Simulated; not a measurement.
# Minibands of GaAs/InP superlattices, part 2 of 5

Aim: gap, minibands and decay constants of GaAs/InP superlattices of several periods. The crystals are GaAs zinc blende(001) and InP zinc blende(001), on a common net of side 4.066 Å (+0.0 % and -3.5 % against typed lattice constants near PBE's). Layer spacings come from each crystal relaxed along the normal on that net, and the joins take bond lengths estimated from both crystals. The stacks are then relaxed. The first steps treat the bulk crystals alone. r2SCAN has lattice constants of its own, so the true strain differs.

r2SCAN DFT, plane waves, PAW files (the session's first sound run).

So far, gap on the k-mesh (eV): step 3 (the bulk crystal and its band edges, strain 0, crystal GaAs …) 0.724.

**4. Relaxing along the normal, strain -0.0352, crystal InP zinc blende(001)**

System of this step: InP. Symmetry: I-4m2, No. 119, tetragonal system. Conventional cell: a = 4.066 Å, b = 4.066 Å, c = 6.107 Å, α = 90.00°, β = 90.00°, γ = 90.00°. In has 4 P at 2.54 Å nearest. Nearest to P lie 4 In at 2.54 Å. Farther neighbours are not listed.

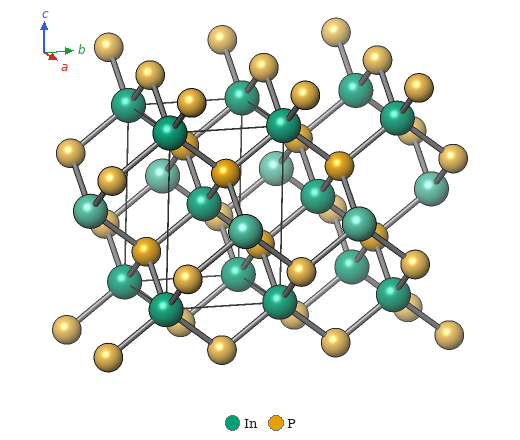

The cell of this step (indium teal, phosphorus orange). 1×2×1 cells are drawn. Some periodic images of atoms are drawn too.

The crystal is held to the common net and relaxed along the normal.

The input, input.yaml:

```yaml
crystal:
  lattice:
    - [4.066, 0.0, 0.0]
    - [0.0, 4.066, 0.0]
    - [0.0, 0.0, 6.1068653588]
  atoms:
    - { symbol: In, position: [0.0, 0.0, 0.0] }
    - { symbol: P, position: [0.5, 0.0, 0.25] }
    - { symbol: In, position: [0.5, 0.5, 0.5] }
    - { symbol: P, position: [0.0, 0.5, 0.75] }
kpoints:
  mp_grid: { grid: [6, 6, 4] }
scf:
  occupations: { method: fixed }
  max_iter: 120
hamiltonian:
  xc: r2scan
output: {}
relax:
  f_tol: 0.01
  max_steps: 40
  cell: { fix: [a, b, angles] }
```

The run is started by

```bash
$ dft run input.yaml --threads 4 --pin off --max-ram 10240MiB --backend cpu --events-out ev --progress --plain --runs-dir out
```

Numbers of over 12 decimals in the logs are rounded to 6 here.

The program printed:

```text
[...]
Crystal: 4 atoms, lattice volume = 100.961 Å³
Basis set: ecut = 500 eV, 2599 PW (Γ), exchange–correlation on 120×120×180 points (64 copies of the dense FFT grid, shifted against one another)
Bands: 22, of which v1, the nominal top of the filled ones, is band 18 counted from 1 (17 counted from 0)
Symmetry: 16 space group operations
[...]
k-points: 30 of 144 (time reversal used)
[...]
SCF iter   1: F=—  HF=-12743.408152 eV  |F-HF|=—  |Δ(HF+E_count)|=         —  Δρ=6.70e-3  dr2=3.43e-2  dr2_τ=2.22e-2  ethr=1.77e-3  ⟨swp⟩=5.0  Hψ=3023  notcnv=0  defer=56
[...]
SCF iter   6: F=-12743.423862 eV  HF=-12743.423862 eV  |F-HF|=5.25e-9  |Δ(HF+E_count)|=   1.27e-8  Δρ=3.36e-6  dr2=1.54e-8  dr2_τ=5.40e-10  ethr=2.78e-10  ⟨swp⟩=5.6  Hψ=2630  notcnv=0
SCF 1 converged in 6 iterations: F = -12743.423862 eV  dr2 = 1.54e-8
[...]
relax step   1: F+E_penalty+E_count = -12743.42386229 eV  Δ(F+E_penalty+E_count) = +0.000e0 eV  max|allowed force component| = 1.865e-16 eV/Å  Δτ_max = 0.0000 Å  P = +1.370 GPa  Ω = 100.961 Å³  fix = [a, b, alpha, beta, gamma]  reactions: a +2.394, b +2.394 GPa  (6 SCF iters, dr2 threshold 1.00e-7 eV, accepted)
Crystal: 4 atoms, lattice volume = 100.238 Å³
Basis set: ecut = 500 eV, 2575 PW (Γ), exchange–correlation on 120×120×180 points (64 copies of the dense FFT grid, shifted against one another)
[...]
SCF iter   7: F=-12743.425112 eV  HF=-12743.425112 eV  |F-HF|=5.13e-8  |Δ(HF+E_count)|=   2.63e-8  Δρ=1.06e-5  dr2=1.57e-7  dr2_τ=1.28e-9  ethr=1.11e-9  ⟨swp⟩=4.4  Hψ=2080  notcnv=0
SCF 2 converged in 7 iterations: F = -12743.425112 eV  dr2 = 1.57e-7
relax step   2: F+E_penalty+E_count = -12743.42511226 eV  Δ(F+E_penalty+E_count) = -1.250e-3 eV  max|allowed force component| = 1.596e-16 eV/Å  Δτ_max = 0.0000 Å  P = +1.936 GPa  Ω = 100.238 Å³  energy of the carried Pulay correction = +6.918e-5 eV  fix = [a, b, alpha, beta, gamma]  reactions: a +2.824, b +2.824 GPa  (7 SCF iters, dr2 threshold 4.00e-7 eV, accepted)
Crystal: 4 atoms, lattice volume = 100.375 Å³
Basis set: ecut = 500 eV, 2591 PW (Γ), exchange–correlation on 120×120×180 points (64 copies of the dense FFT grid, shifted against one another)
[...]
SCF iter   5: F=-12743.425167 eV  HF=-12743.425167 eV  |F-HF|=1.86e-8  |Δ(HF+E_count)|=   1.72e-8  Δρ=5.09e-6  dr2=4.21e-8  dr2_τ=4.47e-10  ethr=1.75e-10  ⟨swp⟩=4.8  Hψ=2108  notcnv=0
SCF 3 converged in 5 iterations: F = -12743.425167 eV  dr2 = 4.21e-8
relax step   3: F+E_penalty+E_count = -12743.42516650 eV  Δ(F+E_penalty+E_count) = -5.424e-5 eV  max|allowed force component| = 9.021e-17 eV/Å  Δτ_max = 0.0000 Å  P = +1.827 GPa  Ω = 100.375 Å³  energy of the carried Pulay correction = +5.604e-5 eV  fix = [a, b, alpha, beta, gamma]  reactions: a +2.741, b +2.741 GPa  (5 SCF iters, dr2 threshold 6.30e-8 eV, accepted)
[...]
SCF iter   4: F=-12743.425108 eV  HF=-12743.425108 eV  |F-HF|=0.00e0  |Δ(HF+E_count)|=  4.86e-10  Δρ=1.54e-7  dr2=1.90e-11  dr2_τ=3.54e-12  ethr=1.00e-12  ⟨swp⟩=3.7  Hψ=3144  notcnv=0
SCF 4 converged in 4 iterations: F = -12743.425108 eV  dr2 = 1.90e-11
relax step   4: F+E_penalty+E_count = -12743.42510815 eV  Δ(F+E_penalty+E_count) = +5.835e-5 eV  max|allowed force component| = 1.076e-16 eV/Å  Δτ_max = 0.0000 Å  P = +1.827 GPa  Ω = 100.375 Å³  fix = [a, b, alpha, beta, gamma]  reactions: a +2.741, b +2.741 GPa  stress off target by 1.95e-3 GPa on what of the cell is left free  SCF on the basis re-selected at this cell (its energy is not comparable with the rows above)  (4 SCF iters)
[...]
SCF converged after 4 iterations
Free energy (F): -12743.425108 eV
[...]
Internal energy: -12743.425108 eV  (E = F + TS)
E sigma→0 (E₀):  -12743.425108 eV
Fermi energy:    6.953206 eV
[...]
--- Stress (GPa, compression-positive) ---
        2.741018       0.000000       0.000000
        0.000000       2.741018       0.000000
        0.000000       0.000000      -0.001954
  P = ⅓ Tr σ = 1.8267 GPa (18.267 kbar)
--- Relaxed structure (3 steps of the walk, 3 accepted, 1 SCFs on fresh bases) ---
[...]
cell:  # Å, volume = 100.3748 Å³
    - [4.066, 0, 0]
    - [0, 4.066, 0]
    - [0, 0, 6.071414]
  atoms:
    - { symbol: In, position: [0, 0, 0] }
    - { symbol: P, position: [0.5, 0, 0.250000] }
    - { symbol: In, position: [0.5, 0.5, 0.500000] }
    - { symbol: P, position: [0, 0.5, 0.750000] }
```

Run time: 11 s. Hardware: 4 threads of Arm Neoverse V2, shared host; peak memory 0.5 GiB; 41 s of CPU time.

Step by step:

```csv
step,energy less that of the first step (eV),largest force component (eV/Å),pressure (GPa),volume (Å³)
1,0.0000,0.0000,1.37,100.96
2,-0.0013,0.0000,1.94,100.24
3,-0.0013,0.0000,1.83,100.37
4*,-0.0012,0.0000,1.83,100.37
```

Relaxation steps marked * repeat the geometry before them on a plane-wave basis chosen anew for their cell, so energy and pressure can jump there.

The run keeps the 16 symmetry operations that it works with, so distortions that break them were not tested.

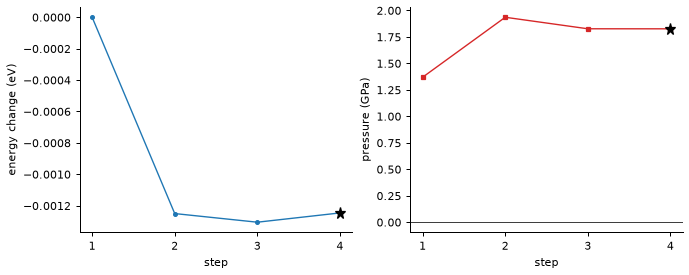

Energy and pressure along the relaxation. Stars mark steps on a basis chosen anew.

```csv
"conventional cell, symmetrised",before,after,change
a (Å),4.066,4.066,+0.0 %
b (Å),4.066,4.066,+0.0 %
c (Å),6.107,6.071,-0.6 %
volume (Å³/atom),25.24,25.09,-0.6 %
```

Final coordinates:

```cif
data_structure
_symmetry_space_group_name_H-M 'P 1'
_symmetry_Int_Tables_number 1
_cell_length_a 4.0660
_cell_length_b 4.0660
_cell_length_c 6.0714
_cell_angle_alpha 90.000
_cell_angle_beta 90.000
_cell_angle_gamma 90.000
_cell_volume 100.37
loop_
_atom_site_label
_atom_site_type_symbol
_atom_site_fract_x
_atom_site_fract_y
_atom_site_fract_z
_atom_site_occupancy
In1 In 0.00000 0.00000 0.00000 1
P2 P 0.50000 0.00000 0.25000 1
In3 In 0.50000 0.50000 0.50000 1
P4 P 0.00000 0.50000 0.75000 1
```

This step gave:

```
free energy  : -12743.4251 eV
Fermi energy : 6.953 eV
pressure     : 1.827 GPa
```

The cell shrank by 0.6 % in volume.

**5. Band edges, strain -0.0352, crystal InP zinc blende(001)**

The band edges of the next crystal.

input.yaml: that of step 4 with these lines changed.

```diff
@@ -4,3 +4,3 @@
     - [0.0, 4.066, 0.0]
-    - [0.0, 0.0, 6.1068653588]
+    - [0.0, 0.0, 6.0714138115]
   atoms:
@@ -12,2 +12,3 @@
   mp_grid: { grid: [6, 6, 4] }
+  band_path: { path: [VBM, CBM], npoints: 24 }
 scf:
@@ -17,6 +18,7 @@
   xc: r2scan
-output: {}
-relax:
-  f_tol: 0.01
-  max_steps: 40
-  cell: { fix: [a, b, angles] }
+output:
+  eigenvalues: true
+checkpoint:
+  write: InP.run
+  compress: false
+  write_wavefunctions: false
```

The program printed:

```text
[...]
Crystal: 4 atoms, lattice volume = 100.375 Å³
Basis set: ecut = 500 eV, 2591 PW (Γ), exchange–correlation on 120×120×180 points (64 copies of the dense FFT grid, shifted against one another)
Bands: 22, of which v1, the nominal top of the filled ones, is band 18 counted from 1 (17 counted from 0)
Symmetry: 16 space group operations
[...]
k-points: 30 of 144 (time reversal used)
[...]
SCF iter   1: F=—  HF=-12743.408506 eV  |F-HF|=—  |Δ(HF+E_count)|=         —  Δρ=6.73e-3  dr2=3.45e-2  dr2_τ=2.27e-2  ethr=1.77e-3  ⟨swp⟩=5.1  Hψ=3007  notcnv=0  defer=59
[...]
SCF iter   6: F=-12743.425108 eV  HF=-12743.425108 eV  |F-HF|=3.08e-9  |Δ(HF+E_count)|=   3.20e-8  Δρ=4.01e-6  dr2=2.19e-8  dr2_τ=1.41e-9  ethr=2.78e-10  ⟨swp⟩=7.9  Hψ=3231  notcnv=0
SCF 1 converged in 6 iterations: F = -12743.425108 eV  dr2 = 2.19e-8
[...]
SCF converged after 6 iterations
Free energy (F): -12743.425108 eV
[...]
Internal energy: -12743.425108 eV  (E = F + TS)
E sigma→0 (E₀):  -12743.425108 eV
Fermi energy:    6.953256 eV
[...]
--- Band table (eV; the first three rows and the last of 30) ---
  k-point 0: bands = [... 14 lower, 4.6592, 6.6585, 6.9533, 6.9533, 8.0215, 9.0853, 9.7425, 11.2689]
  k-point 1: bands = [... 14 lower, 4.8970, 5.2096, 6.4442, 6.4442, 9.2713, 9.3733, 10.0174, 10.7733]
  k-point 2: bands = [... 14 lower, 5.5596, 5.5596, 5.5596, 5.5596, 9.8627, 9.8627, 10.3774, 10.3774]
  k-point 29: bands = [... 14 lower, 3.7831, 3.7831, 3.8482, 3.8482, 11.1993, 11.1993, 11.3379, 11.3379]
```

Run time: 10 s. Hardware: 4 threads; peak memory 0.49 GiB; 40 s of CPU time.

This step gave:

```
gap on the k-mesh : 1.068 eV
gap on path       : 1.068 eV, by band count; negative where bands overlap
```

Levels at VBM (eV): -6.22, -2.29, -2.29, -0.29, 0.00, 0.00, 1.07, 2.13, 2.79, 4.32.

The searched edges give 1.07 eV, as on the mesh.

**6. Relaxing the interfaces, stack GaAs 4 / InP 8, atomic layers of each crystal 4×8**

System of this step: GaAs (4) / InP (8). The cell holds 12 atoms: 2 As, 2 Ga, 4 P and 4 In. Its edges and angles: a = 4.066 Å, b = 4.066 Å, c = 17.698 Å, α = 90.0°, β = 90.0°, γ = 90.0°. Regions: 0: GaAs, 4 atoms (2 As and 2 Ga); 1: InP, 8 atoms (4 P and 4 In). The structure's axis is c.

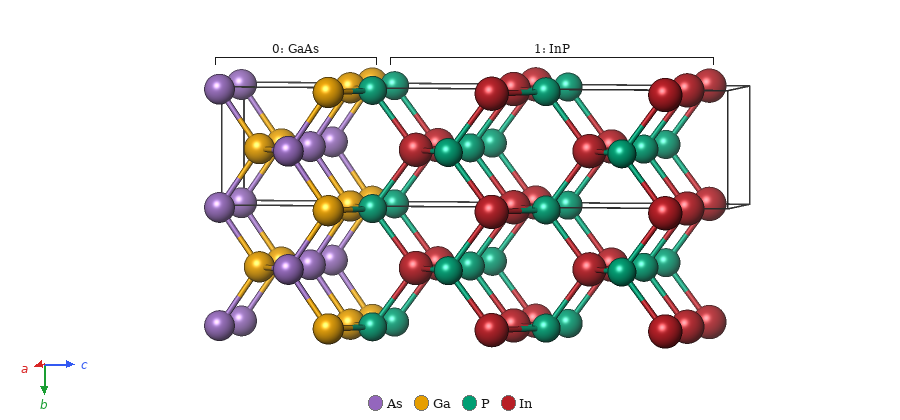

The cell of this step (arsenic purple, gallium orange, phosphorus teal, indium red). 2×2×1 cells are drawn. Some periodic images of atoms are drawn too.

The stack is relaxed at a fixed cell, since the spacings at the joins were only estimated. The total length stays as laid.

The input, input.yaml:

```yaml
crystal:
  lattice:
    - [4.066, 0.0, 0.0]
    - [0.0, 4.066, 0.0]
    - [0.0, 0.0, 17.698186062]
  atoms:
    - { symbol: As, position: [0.5, 0.0, 0.0] }
    - { symbol: Ga, position: [0.5, 0.5, 0.0789533543] }
    - { symbol: As, position: [0.0, 0.5, 0.1579067087] }
    - { symbol: Ga, position: [0.0, 0.0, 0.236860063] }
    - { symbol: P, position: [0.5, 0.0, 0.3025574998] }
    - { symbol: In, position: [0.5, 0.5, 0.3883207214] }
    - { symbol: P, position: [0.0, 0.5, 0.4740839429] }
    - { symbol: In, position: [0.0, 0.0, 0.5598471645] }
    - { symbol: P, position: [0.5, 0.0, 0.6456103861] }
    - { symbol: In, position: [0.5, 0.5, 0.7313736077] }
    - { symbol: P, position: [0.0, 0.5, 0.8171368293] }
    - { symbol: In, position: [0.0, 0.0, 0.9029000509] }
kpoints:
  mp_grid: { grid: [6, 6, 2] }
scf:
  occupations: { method: fixed }
  max_iter: 120
hamiltonian:
  xc: r2scan
output:
  eigenvalues: false
  forces: true
relax:
  f_tol: 0.02
  max_steps: 40
```

The program printed:

```text
settings of this run that can trade accuracy for cost: output.eigenvalues: false. Do not mix this run's numbers with those of runs without the same settings; the input reference describes each key
[...]
Crystal: 12 atoms, lattice volume = 292.593 Å³
Basis set: ecut = 500 eV, 7473 PW (Γ), exchange–correlation on 120×120×540 points (64 copies of the dense FFT grid, shifted against one another)
Bands: 77, of which v1, the nominal top of the filled ones, is band 64 counted from 1 (63 counted from 0)
Symmetry: 4 space group operations
[...]
k-points: 32 of 72
[...]
SCF iter   1: F=—  HF=-42798.193305 eV  |F-HF|=—  |Δ(HF+E_count)|=         —  Δρ=7.20e-3  dr2=1.13e-1  dr2_τ=5.37e-2  ethr=1.77e-3  ⟨swp⟩=5.5  Hψ=8644  notcnv=0  defer=330
[...]
SCF iter   6: F=-42798.239689 eV  HF=-42798.239689 eV  |F-HF|=6.50e-7  |Δ(HF+E_count)|=   1.32e-6  Δρ=4.11e-5  dr2=8.72e-6  dr2_τ=1.74e-7  ethr=7.81e-9  ⟨swp⟩=3.3  Hψ=10604  notcnv=0
SCF 1 converged in 6 iterations: F = -42798.239689 eV  dr2 = 8.72e-6
[...]
relax step   1: F+E_penalty+E_count = -42798.23968919 eV  Δ(F+E_penalty+E_count) = +0.000e0 eV  max|allowed force component| = 7.778e-1 eV/Å  Δτ_max = 0.0000 Å  (6 SCF iters, dr2 threshold 1.00e-5 eV, accepted)
[...]
SCF iter   6: F=-42798.267040 eV  HF=-42798.267047 eV  |F-HF|=7.12e-6  |Δ(HF+E_count)|=   3.67e-5  Δρ=4.23e-5  dr2=1.59e-5  dr2_τ=2.04e-7  ethr=2.95e-8  ⟨swp⟩=5.0  Hψ=8747  notcnv=0
SCF 2 converged in 6 iterations: F = -42798.267040 eV  dr2 = 1.59e-5
relax step   2: F+E_penalty+E_count = -42798.26704008 eV  Δ(F+E_penalty+E_count) = -2.735e-2 eV  max|allowed force component| = 8.230e-1 eV/Å  Δτ_max = 0.1354 Å  (6 SCF iters, dr2 threshold 3.78e-5 eV, accepted)
SCF iter   1: F=—  HF=-42798.180748 eV  |F-HF|=—  |Δ(HF+E_count)|=         —  Δρ=3.71e-3  dr2=2.30e-2  dr2_τ=1.30e-1  ethr=1.85e-4  ⟨swp⟩=5.6  Hψ=5780  notcnv=0  defer=350
[...]
SCF iter   5: F=-42798.319610 eV  HF=-42798.319607 eV  |F-HF|=3.35e-6  |Δ(HF+E_count)|=   7.51e-5  Δρ=7.03e-5  dr2=1.32e-5  dr2_τ=4.72e-7  ethr=3.31e-8  ⟨swp⟩=3.5  Hψ=9482  notcnv=0
SCF 3 converged in 5 iterations: F = -42798.319610 eV  dr2 = 1.32e-5
relax step   3: F+E_penalty+E_count = -42798.31961047 eV  Δ(F+E_penalty+E_count) = -5.257e-2 eV  max|allowed force component| = 1.346e-1 eV/Å  Δτ_max = 0.0533 Å  (5 SCF iters, dr2 threshold 4.23e-5 eV, accepted)
[...]
relax step   4: F+E_penalty+E_count = -42798.32104081 eV  Δ(F+E_penalty+E_count) = -1.430e-3 eV  max|allowed force component| = 3.752e-2 eV/Å  Δτ_max = 0.0123 Å  (5 SCF iters, dr2 threshold 1.13e-6 eV, accepted)
SCF iter   1: F=—  HF=-42798.320812 eV  |F-HF|=—  |Δ(HF+E_count)|=         —  Δρ=1.90e-4  dr2=7.58e-5  dr2_τ=2.70e-4  ethr=4.07e-7  ⟨swp⟩=3.2  Hψ=5120  notcnv=0  defer=352
[...]
SCF iter   5: F=-42798.321141 eV  HF=-42798.321141 eV  |F-HF|=1.46e-8  |Δ(HF+E_count)|=   1.49e-7  Δρ=3.43e-6  dr2=6.68e-8  dr2_τ=1.61e-9  ethr=7.81e-11  ⟨swp⟩=3.8  Hψ=9657  notcnv=0
SCF 5 converged in 5 iterations: F = -42798.321141 eV  dr2 = 6.68e-8
relax step   5: F+E_penalty+E_count = -42798.32114093 eV  Δ(F+E_penalty+E_count) = -1.001e-4 eV  max|allowed force component| = 3.246e-3 eV/Å  Δτ_max = 0.0028 Å  (5 SCF iters, accepted)
[...]
SCF iter   2: F=-42798.321141 eV  HF=-42798.321141 eV  |F-HF|=8.10e-9  |Δ(HF+E_count)|=   7.37e-9  Δρ=2.01e-6  dr2=1.36e-8  dr2_τ=1.88e-10  ethr=5.22e-11  ⟨swp⟩=4.4  Hψ=7253  notcnv=0
SCF 6 converged in 2 iterations: F = -42798.321141 eV  dr2 = 1.36e-8
SCF converged after 2 iterations
Free energy (F): -42798.321141 eV
[...]
Internal energy: -42798.321141 eV  (E = F + TS)
E sigma→0 (E₀):  -42798.321141 eV
Fermi energy:    7.278553 eV
[...]
--- Forces (eV/Å), atoms counted from 1 ---
  atom   1  As     0.00000000     0.00000000     0.00175917
  atom   2  Ga    -0.00000000     0.00000000    -0.00218553
  atom   3  As     0.00000000     0.00000000     0.00176280
  atom   4  Ga    -0.00000000     0.00000000    -0.00020565
  atom   5  P     -0.00000000     0.00000000    -0.00134097
  atom   6  In     0.00000000     0.00000000     0.00244683
  atom   7  P     -0.00000000     0.00000000    -0.00284648
  atom   8  In     0.00000000     0.00000000     0.00321983
  atom   9  P     -0.00000000     0.00000000    -0.00307421
  atom  10  In     0.00000000     0.00000000     0.00192071
  atom  11  P     -0.00000000     0.00000000    -0.00121468
  atom  12  In    -0.00000000     0.00000000    -0.00025182
  max |Σ_I F_I| component: 1.00e-5 eV/Å
--- Relaxed structure (5 steps of the walk, 5 accepted, 0 SCFs on fresh bases) ---
  F+E_penalty+E_count = -42798.32114093 eV   max|allowed force component| = 3.246e-3 eV/Å
  atoms:
    - { symbol: As, position: [0.500000, 0.0, -0.00349215] }
    - { symbol: Ga, position: [0.500000, 0.500000, 0.074535] }
    - { symbol: As, position: [-3.3283981241984768e-18, 0.500000, 0.153315] }
    - { symbol: Ga, position: [-3.4503154788663233e-18, 0.0, 0.232100] }
    - { symbol: P, position: [0.500000, 0.0, 0.304724] }
    - { symbol: In, position: [0.500000, 0.500000, 0.391010] }
    - { symbol: P, position: [1.787268199606776e-18, 0.500000, 0.476550] }
    - { symbol: In, position: [1.6445894270347231e-18, 0.0, 0.562116] }
    - { symbol: P, position: [0.500000, 0.0, 0.647746] }
    - { symbol: In, position: [0.500000, 0.500000, 0.733320] }
    - { symbol: P, position: [1.3780509587317294e-18, 0.500000, 0.819038] }
    - { symbol: In, position: [1.2244909040835634e-18, 0.0, 0.904589] }
[...]
```

It took 1.9 min on 4 threads; peak memory 1.5 GiB; 7.3 min of CPU time.

Step by step:

```csv
step,energy less that of the first step (eV),largest force component (eV/Å)
1,0.0000,0.7778
2,-0.0274,0.8230
3,-0.0799,0.1346
4,-0.0814,0.0375
5,-0.0815,0.0032
```

The run keeps the 4 symmetry operations that it works with, so distortions that break them were not tested.

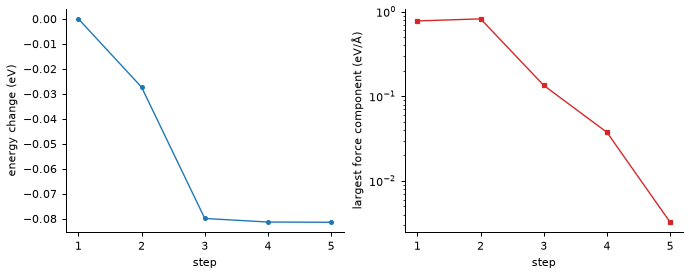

Energy and largest force along the relaxation.

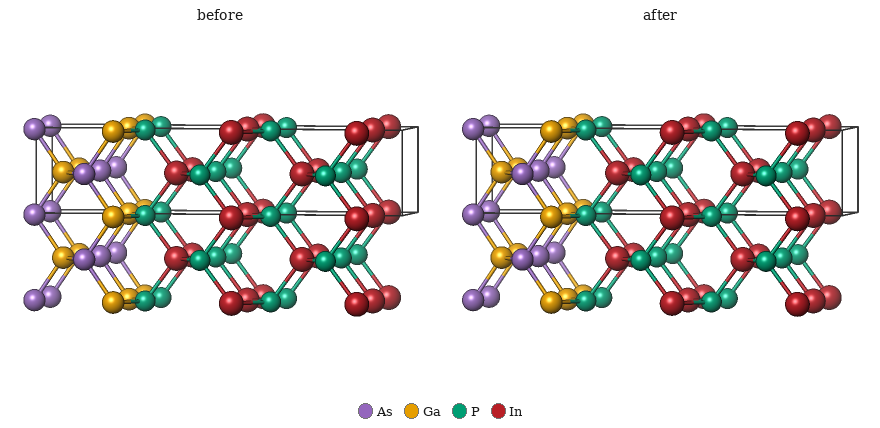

The structure before and after the relaxation, drawn at the same scale.

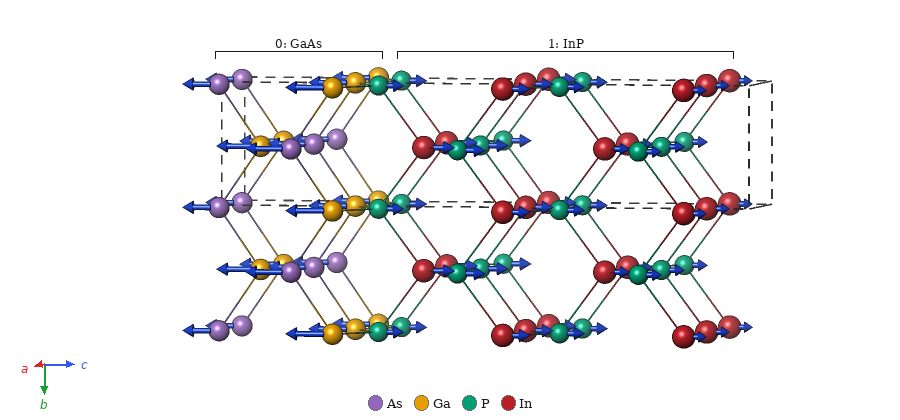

Displacements in the relaxation, exaggerated; the longest in the cell stands for 0.08 Å. 2×2×1 cells are drawn. Some periodic images of atoms are drawn too.

The atoms that moved most (Å):

```csv
atom,dx,dy,dz,length
Ga4,0.000,0.000,-0.084,0.084
As3,0.000,0.000,-0.081,0.081
Ga2,0.000,0.000,-0.078,0.078
As1,0.000,0.000,-0.062,0.062
In6,0.000,0.000,0.048,0.048
P7,0.000,0.000,0.044,0.044
In8,0.000,0.000,0.040,0.040
P5,0.000,0.000,0.038,0.038
```

Numbers from this step:

```yaml
free_energy: -42798.3211 eV
fermi_energy: 7.279 eV
```

The largest force component on a free atom ends at 0.0032 eV/Å.

[end of part 2 of 5]

[Logs are printed without paths, hosts, clocks, repeated set-up lines and the standing remarks that a program may print on its own settings, such as how far it seeks lower states.]

[Hosts, paths, dates, database ids (printed as entryN), source tags and the programs' standing remarks are cut or masked in the printed files.]
